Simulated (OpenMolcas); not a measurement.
# HS− (hydrosulfide): a chain of runs

Wanted: the energy (UHF/pcseg-0), then a single-point energy (CASSCF(2,2)/pcseg-0), then the energy (CASPT2(2,2)/pcseg-0), then a single-point energy (SC-NEVPT2(2,2)/pcseg-0), then a single-point energy (MRCI(2,2)/pcseg-0) of HS− (hydrosulfide). 

The results are computed with OpenMolcas 26.06.

### Step 1. Starting point

The species is HS− (2 atoms), meant as a singlet with charge -1. As SMILES, `[SH-]`. The S1–H2 distance was set to 2.355 Å, away from the relaxed value.

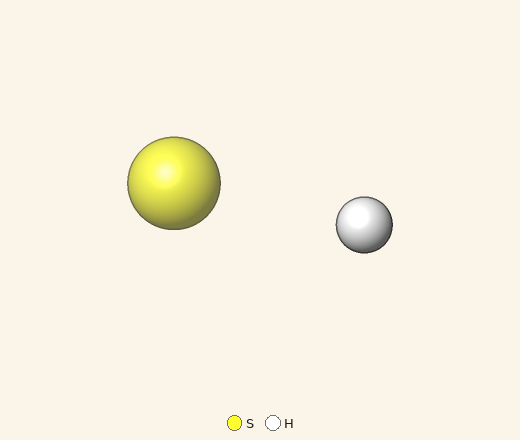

The structure, seen from a chosen angle (sulfur yellow, hydrogen white).

### Step 2. The energy at UHF/pcseg-0 (run 1)

Contents of struct.xyz:

```xyz
2

S      1.436714    -0.469738     0.738731
H     -0.574700     0.187900    -0.295500
```

Contents of step1.input:

```
* HS Hartree-Fock

&GATEWAY
  BASLIB=$CurrDir
  COORD=struct.xyz
  BASIS=pcseg-0
  GROUP=NoSym

&SEWARD

&SCF
  UHF
  CHARGE=-1
  SCRAMBLE=0.25
  PRORBITALS=1 1
```

The basis set pcseg-0 is read from a file made from the Basis Set Exchange's data (not shown).

Started as:

```
$ export MOLCAS_MEM=1860
$ pymolcas step1.input > step1.log
```

The log of the run, shortened:

```text
--- Start Module: gateway ---
[...]
--- Stop Module: gateway /rc=_RC_ALL_IS_WELL_ ---
--- Start Module: seward ---
[...]
      Basis functions           15
--- Stop Module: seward /rc=_RC_ALL_IS_WELL_ ---
--- Start Module: scf ---
[...]
       Convergence after  32 Iterations
[...]
::    Total SCF energy                               -397.5196304255
[...]
      Total spin, S                                     0.4805071333
[...]
      Total electronic charge=   18.000000
      Total            charge=   -1.000000
[...]
      Dipole Moment (debye):
      Origin of the operator (angstrom)=    1.3752   -0.4496    0.7071
                   X=  8.5902E-01               Y= -2.8086E-01               Z=  4.4169E-01           Total=  1.0059E+00
      Center of Charge (angstrom)
[...]
--- Stop Module: scf /rc=_RC_ALL_IS_WELL_ ---
[...]
```

It took 2.2 s on 1 thread of Arm Neoverse V1, shared host; peak memory 0.37 GiB.

### Step 3. The energy at CASSCF(2,2)/pcseg-0 (run 2)

struct.xyz is that of step 2.

Contents of step2.input:

```
&GATEWAY
  BasLib
  $CurrDir
  Coord
  struct.xyz
  Basis
  pcseg-0
  Group
  NoSym

&SEWARD

&RASSCF
  FileOrb
  $CurrDir/step1.UnaOrb
  Spin
  1
  Nactel
  2 0 0
  Inactive
  8
  Ras2
  2
  OrbListing
  Nothing
  OrbAppear
  Compact
```

The basis set pcseg-0 is read from a file made from the Basis Set Exchange's data (not shown).

Started as:

```
$ export MOLCAS_MEM=1860
$ pymolcas step2.input > step2.log
```

The log of the run, shortened:

```text
--- Start Module: gateway ---
[...]
--- Stop Module: gateway /rc=_RC_ALL_IS_WELL_ ---
--- Start Module: seward ---
[...]
      Basis functions           15
--- Stop Module: seward /rc=_RC_ALL_IS_WELL_ ---
--- Start Module: rasscf ---
[...]
      Number of active orbitals                  2
[...]
      Spin quantum number                      0.0
[...]
      Active orbitals                            2
[...]
      Number of CSFs                             3
[...]
      Number of root(s) required                 1
[...]
      Convergence after 10 iterations
[...]
      printout of CI-coefficients larger than  0.05 for root  1
      energy=    -397.543666
      conf/sym  11     Coeff  Weight
             1  20  -0.93843 0.88064
             3  02   0.34548 0.11936
      Natural orbitals and occupation numbers for root  1
      sym 1:   1.761285   0.238715
      ************************************************************************************************************************
      *                                                    Final results                                                     *
[...]
::    RASSCF root number  1 Total energy:   -397.54366576
[...]
      Total electronic charge=   18.000000
      Total            charge=   -1.000000
[...]
      Dipole Moment (debye):
      Origin of the operator (angstrom)=    1.3752   -0.4496    0.7071
                   X=  1.2770E+00               Y= -4.1752E-01               Z=  6.5660E-01           Total=  1.4954E+00
      Center of Charge (angstrom)
[...]
--- Stop Module: rasscf /rc=_RC_ALL_IS_WELL_ ---
[...]
```

Run time: 1.8 s. Hardware: 1 thread of Arm Neoverse V1, shared host; peak memory 0.37 GiB.

### Step 4. A single-point energy at CASPT2(2,2)/pcseg-0 (run 3)

struct.xyz is that of step 3.

Contents of step3.input:

```
&GATEWAY
  BasLib
  $CurrDir
  Coord
  struct.xyz
  Basis
  pcseg-0
  Group
  NoSym

&SEWARD

&RASSCF
  FileOrb
  $CurrDir/step2.RasOrb
  Spin
  1
  Nactel
  2 0 0
  Inactive
  8
  Ras2
  2
  OrbListing
  Nothing
  OrbAppear
  Compact

&CASPT2
  Imaginary
  0.1
  Frozen
  5
```

The basis set pcseg-0 is read from a file made from the Basis Set Exchange's data (not shown).

Started as:

```
$ export MOLCAS_MEM=1860
$ pymolcas step3.input > step3.log
```

The log of the run, shortened:

```text
--- Start Module: gateway ---
[...]
--- Stop Module: gateway /rc=_RC_ALL_IS_WELL_ ---
[...]
      Basis functions           15
[...]
--- Start Module: rasscf ---
[...]
      Number of active orbitals                  2
[...]
      Spin quantum number                      0.0
[...]
      Active orbitals                            2
[...]
      Number of CSFs                             3
[...]
      Number of root(s) required                 1
[...]
      Convergence after  4 iterations
[...]
      printout of CI-coefficients larger than  0.05 for root  1
      energy=    -397.543666
      conf/sym  11     Coeff  Weight
             1  20  -0.93842 0.88064
             3  02   0.34548 0.11936
      Natural orbitals and occupation numbers for root  1
      sym 1:   1.761283   0.238717
      ************************************************************************************************************************
      *                                                    Final results                                                     *
[...]
::    RASSCF root number  1 Total energy:   -397.54366576
[...]
      Total electronic charge=   18.000000
      Total            charge=   -1.000000
[...]
      Dipole Moment (debye):
      Origin of the operator (angstrom)=    1.3752   -0.4496    0.7071
                   X=  1.2769E+00               Y= -4.1750E-01               Z=  6.5657E-01           Total=  1.4953E+00
      Center of Charge (angstrom)
[...]
--- Stop Module: rasscf /rc=_RC_ALL_IS_WELL_ ---
--- Start Module: caspt2 ---
[...]
 ###    WARNING: User changed nr of frozen orbitals.                         ###
 ###############################################################################
[...]
      E2 (Variational):          -0.0332183619
      Total energy:            -397.5768841244
[...]
      Reference weight:           0.98682
[...]
::    CASPT2 Root  1     Total energy:   -397.57688412
[...]
--- Stop Module: caspt2 /rc=_RC_ALL_IS_WELL_ ---
[...]
```

Wall time 1.8 s (1 thread of Arm Neoverse V1, shared host); peak memory 0.37 GiB.

### Step 5. The energy at SC-NEVPT2(2,2)/pcseg-0 (run 4)

struct.xyz is that of step 4.

Contents of step4.inp:

```
&GATEWAY
  BasLib=$CurrDir
  Coord=struct.xyz
  Basis=pcseg-0
  Group=NoSym

&SEWARD

&RASSCF
  FileOrb=$CurrDir/step2.RasOrb
  Spin=1
  Nactel=2 0 0
  Inactive=8
  Ras2=2
  OrbListing=Nothing
  OrbAppear=Compact

&CASPT2
  SC-NEVPT2
  Frozen=5
```

The basis set pcseg-0 is read from a file made from the Basis Set Exchange's data (not shown).

Started as:

```
$ export MOLCAS_MEM=1860
$ pymolcas step4.inp > step4.log
```

The log of the run, shortened:

```text
--- Start Module: gateway ---
[...]
--- Stop Module: gateway /rc=_RC_ALL_IS_WELL_ ---
[...]
      Basis functions           15
[...]
--- Start Module: rasscf ---
[...]
      Number of active orbitals                  2
[...]
      Spin quantum number                      0.0
[...]
      Active orbitals                            2
[...]
      Number of CSFs                             3
[...]
      Number of root(s) required                 1
[...]
      Convergence after  4 iterations
[...]
      printout of CI-coefficients larger than  0.05 for root  1
      energy=    -397.543666
      conf/sym  11     Coeff  Weight
             1  20  -0.93842 0.88064
             3  02   0.34548 0.11936
      Natural orbitals and occupation numbers for root  1
      sym 1:   1.761283   0.238717
      ************************************************************************************************************************
      *                                                    Final results                                                     *
[...]
::    RASSCF root number  1 Total energy:   -397.54366576
[...]
      Total electronic charge=   18.000000
      Total            charge=   -1.000000
[...]
      Dipole Moment (debye):
      Origin of the operator (angstrom)=    1.3752   -0.4496    0.7071
                   X=  1.2769E+00               Y= -4.1750E-01               Z=  6.5657E-01           Total=  1.4953E+00
      Center of Charge (angstrom)
[...]
--- Stop Module: rasscf /rc=_RC_ALL_IS_WELL_ ---
--- Start Module: caspt2 ---
[...]
 ###    WARNING: User changed nr of frozen orbitals.                         ###
 ###############################################################################
[...]
      E2 (Variational):          -0.0325088680
[...]
      E2 (Variational):          -0.0325040387
      Total energy:            -397.5761698012
[...]
      Reference weight:           0.98782
[...]
::    SC-NEVPT2 Root  1     Total energy:   -397.57616980
[...]
--- Stop Module: caspt2 /rc=_RC_ALL_IS_WELL_ ---
[...]
```

It took 1.7 s on 1 thread of Arm Neoverse V1, shared host; peak memory 0.37 GiB.

### Step 6. A single-point energy at MRCI(2,2)/pcseg-0 (run 5)

struct.xyz is that of step 5.

Contents of step5.input:

```
* HS MRCI
>>> EXPORT MOLCAS_PRINT=2

&GATEWAY
 BASLIB
 $CurrDir
 COORD
 struct.xyz
 BASIS
 pcseg-0
 GROUP
 NoSym

&SEWARD

&RASSCF
 FILEORB
 $CurrDir/step2.RasOrb
 SPIN
 1
 NACTEL
 2 0 0
 INACTIVE
 8
 RAS2
 2
 ORBLISTING
 Nothing
 ORBAPPEAR
 Compact

&MOTRA
 LUMORB
 FROZEN
 5

&GUGA
 ELECTRONS
 8
 SPIN
 1
 INACTIVE
 3
 ACTIVE
 2
 CIALL
 1

&MRCI
 SDCI
```

The basis set pcseg-0 is read from a file made from the Basis Set Exchange's data (not shown).

Started as:

```
$ export MOLCAS_MEM=1860
$ pymolcas step5.input > step5.log
```

The log of the run, shortened:

```text
--- Start Module: gateway ---
[...]
--- Stop Module: gateway /rc=_RC_ALL_IS_WELL_ ---
[...]
      Basis functions           15
[...]
      Number of active orbitals                  2
[...]
      Spin quantum number                      0.0
[...]
      Active orbitals                            2
[...]
      Number of CSFs                             3
[...]
      Number of root(s) required                 1
[...]
      Convergence after  4 iterations
[...]
      printout of CI-coefficients larger than  0.05 for root  1
      energy=    -397.543666
      conf/sym  11     Coeff  Weight
             1  20  -0.93842 0.88064
             3  02   0.34548 0.11936
      Natural orbitals and occupation numbers for root  1
      sym 1:   1.761283   0.238717
      ************************************************************************************************************************
      *                                                    Final results                                                     *
[...]
::    RASSCF root number  1 Total energy:   -397.54366576
[...]
      Dipole Moment (debye):
      Origin of the operator (angstrom)=    1.3752   -0.4496    0.7071
                   X=  1.2769E+00               Y= -4.1750E-01               Z=  6.5657E-01           Total=  1.4953E+00
      Center of Charge (angstrom)
[...]
      *** WARNING: Default frozen orbitals is overwritten by user input.
      *** Default values:   5
[...]
--- Start Module: guga ---
[...]
--- Stop Module: guga /rc=_RC_ALL_IS_WELL_ ---
--- Start Module: mrci ---
[...]
       (But an ACPF correction will be computed)
       USE THE DEFAULT ACPF G-VALUE GFAC=  0.25000000000000000
[...]
                      CI ENERGY:  -397.58282874
[...]
                ACPF CORRECTION:    -0.00058395
[...]
      Total electronic charge=   18.000000
      Total            charge=   -1.000000
[...]
     ACPF CORRECTION:     -0.00058395
[...]
  CI State   1     Total energy:   -397.58282874     QDav:     -0.00078248     QACPF:     -0.00058395
[...]
--- Stop Module: mrci /rc=_RC_ALL_IS_WELL_ ---
[...]
```

Wall time 1.8 s (1 thread of Arm Neoverse V1, shared host); peak memory 0.37 GiB.

### Step 7. What came out

| quantity | value |
| --- | --- |
| run 1, UHF/pcseg-0: total energy | -397.51963 Eh |
| run 1, UHF/pcseg-0: HOMO energy | -1.31 eV |
| run 1, UHF/pcseg-0: LUMO energy | 8.02 eV |
| run 1, UHF/pcseg-0: HOMO–LUMO gap (to an unbound level, set by the basis) | 9.33 eV |
| run 1, UHF/pcseg-0: ⟨S²⟩ | 0.711 |
| run 2, CASSCF(2,2)/pcseg-0: total energy | -397.54367 Eh |
| run 3, CASPT2(2,2)/pcseg-0: total energy | -397.57688 Eh |
| run 4, SC-NEVPT2(2,2)/pcseg-0: total energy | -397.57617 Eh |
| run 5, MRCI(2,2)/pcseg-0: total energy | -397.58283 Eh |

**Reading.** ⟨S²⟩ (run 1, UHF/pcseg-0) is 0.71 where a pure singlet has 0.00: the reference is spin-contaminated.
